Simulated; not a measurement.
## Phonon-limited resistivity of HfZr2 in the C11b ordering

Aim: how strongly do electrons couple to phonons in HfZr2 in the C11b ordering, and what resistivity does that give?

Method: DFT PBE, scalar-relativistic, plane waves, PAW.

The structure was built from a prototype and need not be the compound's stable phase.

### 1. Starting point

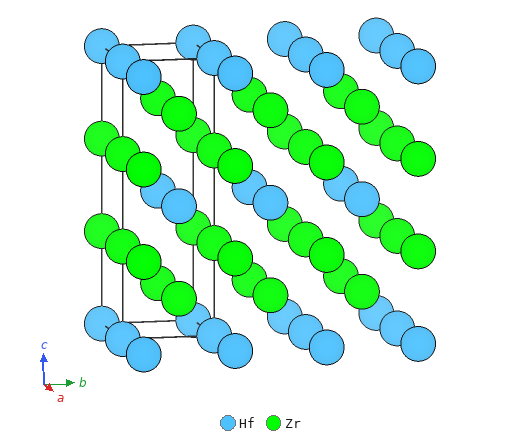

The cell as given, slightly off an axis (hafnium blue, zirconium green). 2×3×1 cells are drawn. This picture shows the conventional cell, with its axes. Some periodic images of atoms are drawn too.

### 2. Relaxing cell and atoms

The structure is brought to rest under this functional.

input.yaml reads:

```yaml
crystal:
  lattice:
    - [3.58195, 0.0, 0.0]
    - [0.0, 3.58195, 0.0]
    - [1.79097, 1.79097, 5.37292]
  atoms:
    - { symbol: Hf, position: [0.0, 0.0, 0.0] }
    - { symbol: Zr, position: [0.66666667, 0.66666667, 0.66666667] }
    - { symbol: Zr, position: [0.33333333, 0.33333333, 0.33333333] }
kpoints:
  mp_grid: { grid: [8, 8, 8] }
hamiltonian:
  xc: pbe
scf:
  occupations: { method: gaussian, width: 0.1 }
output:
  forces: true
  stress: true
  eigenvalues: true
relax:
  adjacent_minimum: "off"
  f_tol: 0.005
  max_steps: 80
  cell: { stress_tol: 0.05 }
```

Run with:

```
$ dft run input.yaml --threads 4 --pin off --max-ram 8192MiB --backend cpu --events-out ev --progress --plain --runs-dir out
```

Numbers of over 12 decimals in the logs are rounded to 6 here.

Log:

```text
Engine: dft, aarch64-unknown-linux-gnu
Pseudopotentials: kind: paw
Pseudopotential: Hf, paw, valence charge 26, recommended cutoff 420 eV (normal), Hf.paw
Pseudopotential: Zr, paw, valence charge 12, recommended cutoff 420 eV (normal), Zr.paw
Functional definition: PBE
  parameter kappa = 0.804
  parameter beta = 0.066725
  exchange = pbe_x(kappa = kappa, mu = beta*pi^2/3)
  correlation = pbe_c(beta = beta)
Crystal: 3 atoms, lattice volume = 68.937 Å³
Basis set: ecut = 420 eV, 1329 PW (Γ), exchange–correlation on 48×48×80 points (8 copies of the dense FFT grid, shifted against one another)
Bands: 30, of which v1, the nominal top of the filled ones, is band 25 counted from 1 (24 counted from 0)
Symmetry: 16 space group operations
Space group: I4/mmm (ITA 139), of the structure as read, at distance tolerance 4.1e-5 Å
k-points: 59 of 512
Non-local potential: Hf, projectors of the file, l = 0: 3, l = 1: 2, l = 2: 2, l = 3: 3
Non-local potential: Zr, projectors of the file, l = 0: 3, l = 1: 2, l = 2: 2, l = 3: 2
PAW form: soft (Blöchl's): semilocal exchange-correlation on the pseudo side does not see the compensation charge
PAW one-centre angular grid: Hf, 590 points (default); XC on 64 Gauss nodes
PAW one-centre angular grid: Zr, 590 points (default); XC on 64 Gauss nodes
Initial density: superposition of atomic densities (neutral atoms: chi_scale 0, normalization atom), corrected by the library's trained network
Initial wavefunctions: pseudopotential atomic-orbital guess
Functional: x = pbe(κ = 0.804, μ = 0.219515), c = pbe(β = 0.066725)
SCF iter   1: F=—  HF=-24088.701013 eV  |F-HF|=—  |Δ(HF+E_count)|=         —  Δρ=2.81e-3  dr2=1.01e-2  ethr=1.77e-3  ⟨swp⟩=3.3  Hψ=5659  notcnv=0
preconditioner: auto → Kerker (q_TF=auto, 2.586 Å⁻¹)  [metal: Δε(μ)=0.019 eV  Ē_g=14.640 eV  σ=0.100 eV  W_gap=0.10  n_scr=24 (ndim 8)  ℏωp=27.6 eV  f_vac=0.000  D(μ)=5.83/eV (n_scr^D=62)]
SCF iter   2: F=—  HF=-24088.700546 eV  |F-HF|=—  |Δ(HF+E_count)|=   4.67e-4  Δρ=1.70e-3  dr2=3.15e-3  ethr=2.02e-5  ⟨swp⟩=1.7  Hψ=2303  notcnv=0
SCF iter   3: F=—  HF=-24088.700128 eV  |F-HF|=—  |Δ(HF+E_count)|=   4.18e-4  Δρ=3.53e-4  dr2=1.87e-4  ethr=6.30e-6  ⟨swp⟩=2.0  Hψ=2514  notcnv=0
SCF iter   4: F=—  HF=-24088.700062 eV  |F-HF|=—  |Δ(HF+E_count)|=   6.55e-5  Δρ=1.41e-4  dr2=1.41e-5  ethr=3.74e-7  ⟨swp⟩=2.3  Hψ=3069  notcnv=0
SCF iter   5: F=—  HF=-24088.700069 eV  |F-HF|=—  |Δ(HF+E_count)|=   6.74e-6  Δρ=6.30e-5  dr2=1.60e-6  ethr=2.82e-8  ⟨swp⟩=2.0  Hψ=2805  notcnv=0
SCF iter   6: F=-24088.700070 eV  HF=-24088.700070 eV  |F-HF|=4.51e-8  |Δ(HF+E_count)|=   4.35e-7  Δρ=9.80e-6  dr2=6.70e-8  ethr=2.00e-10  ⟨swp⟩=4.1  Hψ=8233  notcnv=0
SCF 1 converged in 6 iterations: F = -24088.700070 eV  dr2 = 6.70e-8
  greatest PAW one-centre occupation: 0.998 electrons in one spin orbital (limit 2), on the Hf atom at site 0 (counted from 0), in its partial waves of l = 0
relax step   1: F+E_penalty+E_count = -24088.70006962 eV  Δ(F+E_penalty+E_count) = +0.000e0 eV  max|allowed force component| = 1.737e-3 eV/Å  Δτ_max = 0.0000 Å  P = -1.412 GPa  Ω = 68.937 Å³  (6 SCF iters, dr2 threshold 1.00e-7 eV, accepted)
Crystal: 3 atoms, lattice volume = 66.682 Å³
Basis set: ecut = 420 eV, 1297 PW (Γ), exchange–correlation on 48×48×80 points (8 copies of the dense FFT grid, shifted against one another)
Initial density: handed on by an earlier stage of this run
Initial wavefunctions: those handed on with the density
iter 1 solved again at ethr=4.54e-7 eV; its pass at ethr=3.10e-3 eV (dr2=2.27e-4 eV) is discarded
SCF iter   1: F=—  HF=-24088.699803 eV  |F-HF|=—  |Δ(HF+E_count)|=         —  Δρ=8.76e-4  dr2=2.16e-4  ethr=4.54e-7  ⟨swp⟩=2.1  Hψ=10392  notcnv=0
preconditioner: auto → Kerker (q_TF=auto, 2.600 Å⁻¹)  [metal: Δε(μ)=0.016 eV  Ē_g=14.635 eV  σ=0.100 eV  W_gap=0.09  n_scr=24 (ndim 8)  ℏωp=28.0 eV  f_vac=0.000  D(μ)=5.13/eV (n_scr^D=54)]
SCF iter   2: F=—  HF=-24088.699761 eV  |F-HF|=—  |Δ(HF+E_count)|=   4.13e-5  Δρ=4.40e-4  dr2=6.62e-5  ethr=4.32e-7  ⟨swp⟩=2.0  Hψ=2891  notcnv=0
SCF iter   3: F=—  HF=-24088.699767 eV  |F-HF|=—  |Δ(HF+E_count)|=   5.66e-6  Δρ=1.82e-4  dr2=1.70e-5  ethr=1.32e-7  ⟨swp⟩=2.0  Hψ=3215  notcnv=0
SCF iter   4: F=—  HF=-24088.699764 eV  |F-HF|=—  |Δ(HF+E_count)|=   3.38e-6  Δρ=7.20e-5  dr2=3.33e-6  ethr=3.39e-8  ⟨swp⟩=2.0  Hψ=3231  notcnv=0
SCF iter   5: F=-24088.699763 eV  HF=-24088.699763 eV  |F-HF|=9.81e-8  |Δ(HF+E_count)|=   8.74e-7  Δρ=1.44e-5  dr2=1.21e-7  ethr=6.00e-10  ⟨swp⟩=3.2  Hψ=7391  notcnv=0
SCF 2 converged in 5 iterations: F = -24088.699763 eV  dr2 = 1.21e-7
relax step   2: F+E_penalty+E_count = -24088.69976253 eV  Δ(F+E_penalty+E_count) = +3.071e-4 eV  max|allowed force component| = 1.837e-2 eV/Å  Δτ_max = 0.0004 Å  P = +1.664 GPa  Ω = 66.682 Å³  energy of the carried Pulay correction = +3.189e-4 eV  (5 SCF iters, dr2 threshold 3.00e-7 eV, rejected (line search))
Crystal: 3 atoms, lattice volume = 67.974 Å³
iter 1 solved again at ethr=2.06e-7 eV; its pass at ethr=3.10e-3 eV (dr2=1.03e-4 eV) is discarded
SCF iter   1: F=—  HF=-24088.705520 eV  |F-HF|=—  |Δ(HF+E_count)|=         —  Δρ=5.10e-4  dr2=1.06e-4  ethr=2.06e-7  ⟨swp⟩=2.1  Hψ=10410  notcnv=0
preconditioner: auto → Kerker (q_TF=auto, 2.592 Å⁻¹)  [metal: Δε(μ)=0.010 eV  Ē_g=14.646 eV  σ=0.100 eV  W_gap=0.06  n_scr=24 (ndim 8)  ℏωp=27.8 eV  f_vac=0.000  D(μ)=5.54/eV (n_scr^D=62)]
SCF iter   2: F=—  HF=-24088.705499 eV  |F-HF|=—  |Δ(HF+E_count)|=   2.11e-5  Δρ=2.38e-4  dr2=2.47e-5  ethr=2.06e-7  ⟨swp⟩=2.0  Hψ=2939  notcnv=0
SCF iter   3: F=—  HF=-24088.705503 eV  |F-HF|=—  |Δ(HF+E_count)|=   4.59e-6  Δρ=9.31e-5  dr2=4.69e-6  ethr=4.93e-8  ⟨swp⟩=2.0  Hψ=3233  notcnv=0
SCF iter   4: F=—  HF=-24088.705508 eV  |F-HF|=—  |Δ(HF+E_count)|=   4.47e-6  Δρ=4.48e-5  dr2=1.32e-6  ethr=9.38e-9  ⟨swp⟩=2.0  Hψ=3232  notcnv=0
SCF iter   5: F=—  HF=-24088.705508 eV  |F-HF|=—  |Δ(HF+E_count)|=   2.24e-7  Δρ=9.77e-6  dr2=5.81e-8  ethr=2.65e-9  ⟨swp⟩=2.0  Hψ=2023  notcnv=0
SCF iter   6: F=—  HF=-24088.705508 eV  |F-HF|=—  |Δ(HF+E_count)|=   1.24e-8  Δρ=2.64e-6  dr2=3.49e-9  ethr=1.16e-10  ⟨swp⟩=2.0  Hψ=3247  notcnv=0
SCF iter   7: F=—  HF=-24088.705508 eV  |F-HF|=—  |Δ(HF+E_count)|=   1.15e-9  Δρ=4.98e-7  dr2=3.22e-10  ethr=6.98e-12  ⟨swp⟩=2.1  Hψ=3245  notcnv=0
SCF iter   8: F=-24088.705508 eV  HF=-24088.705508 eV  |F-HF|=0.00e0  |Δ(HF+E_count)|=  5.82e-11  Δρ=1.27e-7  dr2=1.20e-11  ethr=1.00e-12  ⟨swp⟩=4.2  Hψ=9086  notcnv=0
SCF 3 converged in 8 iterations: F = -24088.705508 eV  dr2 = 1.20e-11
[...]
relax step  10: F+E_penalty+E_count = -24088.76353786 eV  Δ(F+E_penalty+E_count) = -3.440e-2 eV  max|allowed force component| = 5.453e-2 eV/Å  Δτ_max = 0.0079 Å  P = -0.338 GPa  Ω = 68.745 Å³  energy of the carried Pulay correction = -2.854e-6 eV  (7 SCF iters, dr2 threshold 3.00e-7 eV, accepted)
relax step  11: F+E_penalty+E_count = -24088.82270967 eV  Δ(F+E_penalty+E_count) = -5.917e-2 eV  max|allowed force component| = 5.770e-3 eV/Å  Δτ_max = 0.0022 Å  P = +0.022 GPa  Ω = 68.643 Å³  energy of the carried Pulay correction = -2.091e-6 eV  (6 SCF iters, dr2 threshold 3.00e-7 eV, accepted)
relax step  12: F+E_penalty+E_count = -24088.86466235 eV  Δ(F+E_penalty+E_count) = -4.195e-2 eV  max|allowed force component| = 1.642e-2 eV/Å  Δτ_max = 0.0055 Å  P = +0.266 GPa  Ω = 68.443 Å³  energy of the carried Pulay correction = +1.238e-5 eV  (7 SCF iters, dr2 threshold 3.00e-7 eV, accepted)
relax step  13: F+E_penalty+E_count = -24088.87245945 eV  Δ(F+E_penalty+E_count) = -7.797e-3 eV  max|allowed force component| = 1.317e-2 eV/Å  Δτ_max = 0.0093 Å  P = +0.135 GPa  Ω = 68.329 Å³  energy of the carried Pulay correction = +1.449e-5 eV  (7 SCF iters, dr2 threshold 3.00e-7 eV, accepted)
relax step  14: F+E_penalty+E_count = -24088.87651098 eV  Δ(F+E_penalty+E_count) = -4.052e-3 eV  max|allowed force component| = 1.502e-2 eV/Å  Δτ_max = 0.0037 Å  P = -0.107 GPa  Ω = 68.571 Å³  energy of the carried Pulay correction = -1.478e-5 eV  (6 SCF iters, dr2 threshold 3.00e-7 eV, accepted)
relax step  15: F+E_penalty+E_count = -24088.87573013 eV  Δ(F+E_penalty+E_count) = +7.809e-4 eV  max|allowed force component| = 6.502e-2 eV/Å  Δτ_max = 0.0074 Å  P = +0.419 GPa  Ω = 68.246 Å³  energy of the carried Pulay correction = +3.175e-5 eV  (8 SCF iters, dr2 threshold 3.99e-8 eV, rejected (line search))
relax step  16: F+E_penalty+E_count = -24088.87657193 eV  Δ(F+E_penalty+E_count) = -6.094e-5 eV  max|allowed force component| = 5.132e-4 eV/Å  Δτ_max = 0.0014 Å  P = +0.002 GPa  Ω = 68.501 Å³  energy of the carried Pulay correction = -4.784e-6 eV  (10 SCF iters, accepted)
relax step  17: F+E_penalty+E_count = -24088.89575274 eV  Δ(F+E_penalty+E_count) = -1.918e-2 eV  max|allowed force component| = 5.450e-4 eV/Å  Δτ_max = 0.0000 Å  P = +0.422 GPa  Ω = 68.501 Å³  stress off target by 1.20e0 GPa  SCF on the basis re-selected at this cell (its energy is not comparable with the rows above)  (8 SCF iters)
relax step  18: F+E_penalty+E_count = -24088.89974043 eV  Δ(F+E_penalty+E_count) = -3.988e-3 eV  max|allowed force component| = 3.633e-2 eV/Å  Δτ_max = 0.0054 Å  P = -0.104 GPa  Ω = 68.918 Å³  energy of the carried Pulay correction = -5.399e-5 eV  (6 SCF iters, dr2 threshold 3.00e-7 eV, accepted)
relax step  19: F+E_penalty+E_count = -24088.90037345 eV  Δ(F+E_penalty+E_count) = -6.330e-4 eV  max|allowed force component| = 1.666e-2 eV/Å  Δτ_max = 0.0054 Å  P = +0.132 GPa  Ω = 68.738 Å³  energy of the carried Pulay correction = -1.950e-5 eV  (7 SCF iters, dr2 threshold 1.39e-7 eV, accepted)
relax step  20: F+E_penalty+E_count = -24088.90045179 eV  Δ(F+E_penalty+E_count) = -7.834e-5 eV  max|allowed force component| = 9.514e-4 eV/Å  Δτ_max = 0.0018 Å  P = +0.001 GPa  Ω = 68.839 Å³  energy of the carried Pulay correction = -3.610e-5 eV  (6 SCF iters, dr2 threshold 5.98e-8 eV, accepted)
iter 1 solved again at ethr=2.45e-9 eV; its pass at ethr=3.10e-3 eV (dr2=1.23e-6 eV) is discarded
SCF iter   1: F=—  HF=-24088.900502 eV  |F-HF|=—  |Δ(HF+E_count)|=         —  Δρ=2.29e-5  dr2=6.40e-8  ethr=2.45e-9  ⟨swp⟩=4.0  Hψ=11557  notcnv=0
preconditioner: auto → Kerker (q_TF=auto, 2.587 Å⁻¹)  [metal: Δε(μ)=0.017 eV  Ē_g=14.550 eV  σ=0.100 eV  W_gap=0.10  n_scr=20 (ndim 8)  ℏωp=27.6 eV  f_vac=0.000  D(μ)=4.53/eV (n_scr^D=50)]
SCF iter   2: F=—  HF=-24088.900504 eV  |F-HF|=—  |Δ(HF+E_count)|=   1.34e-6  Δρ=1.20e-5  dr2=1.41e-8  ethr=1.28e-10  ⟨swp⟩=2.8  Hψ=3149  notcnv=0
SCF iter   3: F=—  HF=-24088.900504 eV  |F-HF|=—  |Δ(HF+E_count)|=   9.17e-8  Δρ=1.07e-6  dr2=2.52e-10  ethr=2.83e-11  ⟨swp⟩=2.0  Hψ=2775  notcnv=0
SCF iter   4: F=—  HF=-24088.900504 eV  |F-HF|=—  |Δ(HF+E_count)|=  4.37e-10  Δρ=3.46e-7  dr2=1.49e-10  ethr=1.00e-12  ⟨swp⟩=6.3  Hψ=8872  notcnv=0
SCF iter   5: F=-24088.900504 eV  HF=-24088.900504 eV  |F-HF|=7.28e-12  |Δ(HF+E_count)|=  7.28e-11  Δρ=1.78e-7  dr2=2.35e-11  ethr=1.00e-12  ⟨swp⟩=4.2  Hψ=8663  notcnv=0
SCF 21 converged in 5 iterations: F = -24088.900504 eV  dr2 = 2.35e-11
relax step  21: F+E_penalty+E_count = -24088.90050360 eV  Δ(F+E_penalty+E_count) = -5.181e-5 eV  max|allowed force component| = 8.378e-4 eV/Å  Δτ_max = 0.0000 Å  P = +0.001 GPa  Ω = 68.839 Å³  stress off target by 4.66e-3 GPa  SCF on the basis re-selected at this cell (its energy is not comparable with the rows above)  (5 SCF iters)
basis re-selected at this cell: Δ(F+E_penalty+E_count) = -5.181e-5 eV, ΔP = -0.000 GPa vs the last step (what re-selecting the basis moved, of the pressure what is left beyond the Pulay correction that the steps carried, after the strain that the cell walked since its last selection, with what the two solves' SCF thresholds leave and, on support functions, any second-order correction that the steps lacked; it is no m [...]
SCF converged after 5 iterations
Free energy (F): -24088.900504 eV
Harris-Foulkes:  -24088.900504 eV  (|F-HF|=7.28e-12)
Internal energy: -24088.877840 eV  (E = F + TS)
E sigma→0 (E₀):  -24088.889172 eV
Entropy (-TS):   -0.022663 eV (-7.554 meV/atom)
Fermi energy:    15.816754 eV
--- Per-component energies (eV) ---
  E_band       = -213.257628
  E_kinetic    = 1090.093558
  E_local      = -7788.028745  (includes V_loc(G=0)·N_el)
  E_nonlocal   = -1083.150367
  E_hartree    = 3477.345113
  E_xc         = -623.092587
  E_vxc        = -647.610866  (∫ρ·V_xc dr)
  E_paw        = -12836.093997  (= ΣΔE_a)
  E_vpaw       = 1260.748460  (= ΣTr[D̂ρ^β])
  E_aug_tail   = 0.000048  (compensation charges beyond the density's cutoff)
  E_ewald      = -6325.950863
  E_smearing   = -0.022663  (= −TS)
  E_closure    = 0.000000  (closes the sum)
  Σ components = -24088.900504   (vs F -24088.900504, Δ=0.00e0)
--- Forces (eV/Å), atoms counted from 1 ---
  atom   1  Hf    -0.00000000    -0.00000000     0.00000000
  atom   2  Zr    -0.00000000    -0.00000000     0.00083779
  atom   3  Zr     0.00000000     0.00000000    -0.00083779
  max |Σ_I F_I| component: 2.17e-19 eV/Å
--- Stress (GPa, compression-positive) ---
       -0.000943       0.000000      -0.000000
        0.000000      -0.000943      -0.000000
       -0.000000      -0.000000       0.004664
  P = ⅓ Tr σ = 0.0009 GPa (0.009 kbar)
--- Band table (eV; the first three rows and the last of 59) ---
  k-point 0: bands = [... 21 lower, 12.9354, 14.1997, 14.2980, 16.8164, 16.9296, 16.9376, 16.9376, 17.1672, ... 1 higher]
  k-point 1: bands = [... 21 lower, 12.9274, 13.9865, 14.5736, 16.8290, 16.8414, 16.9827, 16.9827, 17.4498, ... 1 higher]
  k-point 2: bands = [... 21 lower, 12.8722, 13.7998, 14.9432, 16.5980, 17.0451, 17.1174, 17.1174, 17.9742, ... 1 higher]
  k-point 58: bands = [... 21 lower, 13.8582, 13.8582, 14.0572, 15.4179, 15.4179, 17.9484, 17.9484, 18.2483, ... 1 higher]
--- Relaxed structure (19 steps of the walk, 16 accepted, 2 SCFs on fresh bases) ---
  F+E_penalty+E_count = -24088.90050360 eV   max|allowed force component| = 8.378e-4 eV/Å   (the final SCF, on the basis selected at the relaxed cell)
  cell:  # Å, volume = 68.8388 Å³
    - [3.186763, -3.450042198842138e-13, 1.4827891331572734e-6]
    - [-3.4500421991361553e-13, 3.186763, 1.4827891332204635e-6]
    - [1.593378, 1.593378, 6.778503]
  atoms:
    - { symbol: Hf, position: [1.177106621467542e-19, 1.1771068139094178e-19, -2.35421806869417e-19] }
    - { symbol: Zr, position: [0.663876, 0.663876, 0.672248] }
    - { symbol: Zr, position: [0.336124, 0.336124, 0.327752] }
```

Run time: 45 s. Hardware: 4 threads of Arm Neoverse V1, shared host; peak memory 0.47 GiB; 2.9 min of CPU time.

Relaxation path:

| step | energy less that of the first step (eV) | largest force component (eV/Å) | pressure (GPa) | volume (Å³) |
| --- | --- | --- | --- | --- |
| 1 | 0.0000 | 0.0017 | -1.41 | 68.94 |
| 2 | 0.0003 | 0.0184 | 1.66 | 66.68 |
| 3 | -0.0054 | 0.0000 | -0.16 | 67.97 |
| 4 | -0.0067 | 0.0059 | 0.20 | 67.71 |
| 5 | -0.0056 | 0.0635 | 3.15 | 65.95 |
| 6 | -0.0152 | 0.0292 | 0.69 | 67.40 |
| 7 | -0.0233 | 0.0291 | 0.64 | 67.57 |
| 8 | -0.0238 | 0.0207 | 0.56 | 67.64 |
| 9 | -0.0291 | 0.0058 | -0.15 | 68.29 |
| 10 | -0.0635 | 0.0545 | -0.34 | 68.74 |
| 11 | -0.1226 | 0.0058 | 0.02 | 68.64 |
| 12 | -0.1646 | 0.0164 | 0.27 | 68.44 |
| 13 | -0.1724 | 0.0132 | 0.13 | 68.33 |
| 14 | -0.1764 | 0.0150 | -0.11 | 68.57 |
| 15 | -0.1757 | 0.0650 | 0.42 | 68.25 |
| 16 | -0.1765 | 0.0005 | 0.00 | 68.50 |
| 17* | -0.1957 | 0.0005 | 0.42 | 68.50 |
| 18 | -0.1997 | 0.0363 | -0.10 | 68.92 |
| 19 | -0.2003 | 0.0167 | 0.13 | 68.74 |
| 20 | -0.2004 | 0.0010 | 0.00 | 68.84 |
| 21* | -0.2004 | 0.0008 | 0.00 | 68.84 |

Relaxation steps marked * repeat the geometry before them on a plane-wave basis chosen anew for their cell, so energy and pressure can jump there. Relaxation steps 2, 5, 15 were tried and not accepted.

Forces are held to the 16 operations that the run works with; a distortion that breaks them can't arise in this run.

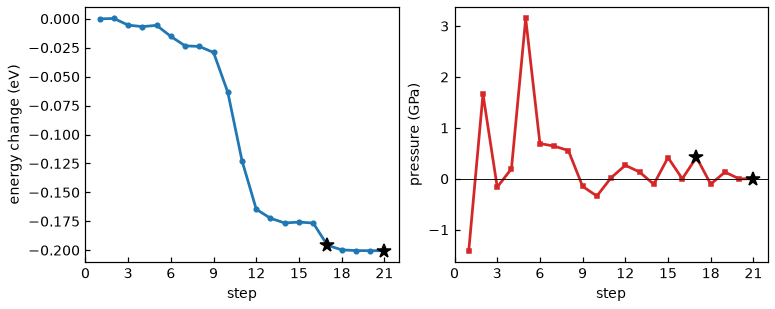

Energy and pressure along the relaxation. Stars mark steps on a basis chosen anew.

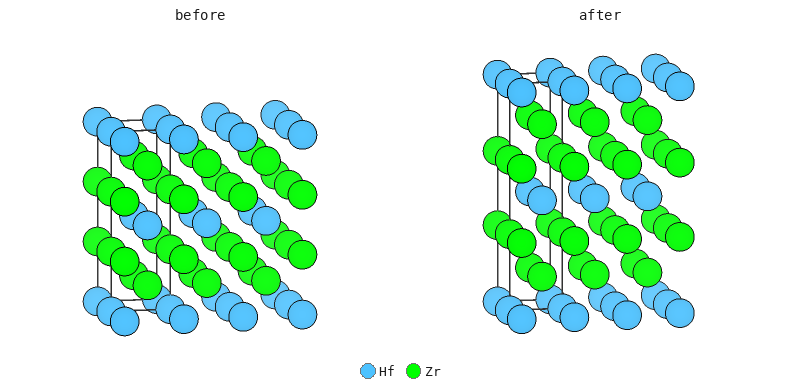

The structure before and after the relaxation, drawn at the same scale.

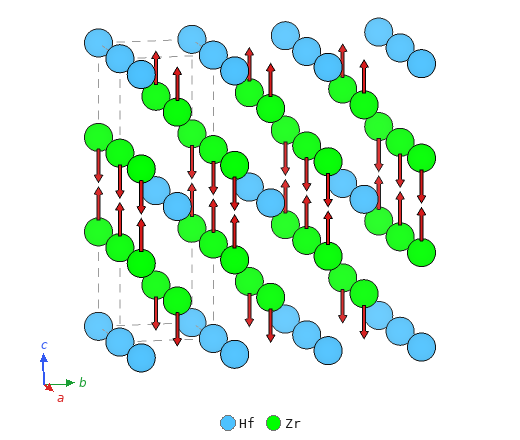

Displacements in the relaxation, exaggerated, measured against the changing cell; the longest in the cell stands for 0.04 Å. 2×3×1 conventional cells are drawn. Some periodic images of atoms are drawn too.

| cell as run | before | after | change |
| --- | --- | --- | --- |
| a (Å) | 3.582 | 3.187 | -11.0 % |
| b (Å) | 3.582 | 3.187 | -11.0 % |
| c (Å) | 5.940 | 7.143 | +20.3 % |
| α (°) | 72.45 | 77.11 | +6.4 % |
| β (°) | 72.45 | 77.11 | +6.4 % |
| volume (Å³/atom) | 22.98 | 22.95 | -0.1 % |

The atoms that moved most (Å, as changes of fractional coordinates times the final cell):

| atom | dx | dy | dz | length |
| --- | --- | --- | --- | --- |
| Zr3 | 0.000 | 0.000 | -0.038 | 0.038 |
| Zr2 | 0.000 | 0.000 | 0.038 | 0.038 |

The relaxed structure:

```xyz
3
Lattice="3.1868 0.0000 0.0000 0.0000 3.1868 0.0000 1.5934 1.5934 6.7785" Properties=species:S:1:pos:R:3 pbc="T T T"
Hf    0.0000    0.0000    0.0000
Zr    3.1868    3.1868    4.5568
Zr    1.5934    1.5934    2.2217
```

This step gave:

```
pressure          : 9.26e-4 GPa
volume per atom   : 22.95 Å³
metallic on mesh  : yes
gap on the k-mesh : 0 eV
```

The largest force is now 8.4e-4 eV/Å and the largest stress component 0.0047 GPa.

(Continued in part 2 of 4.)

[Logs are printed without paths, hosts, clocks, repeated set-up lines and the standing remarks that a program may print on its own settings, such as how far it seeks lower states.]

[Hosts, paths, dates, database ids (printed as entryN), source tags and the programs' standing remarks are cut or masked in the printed files.]
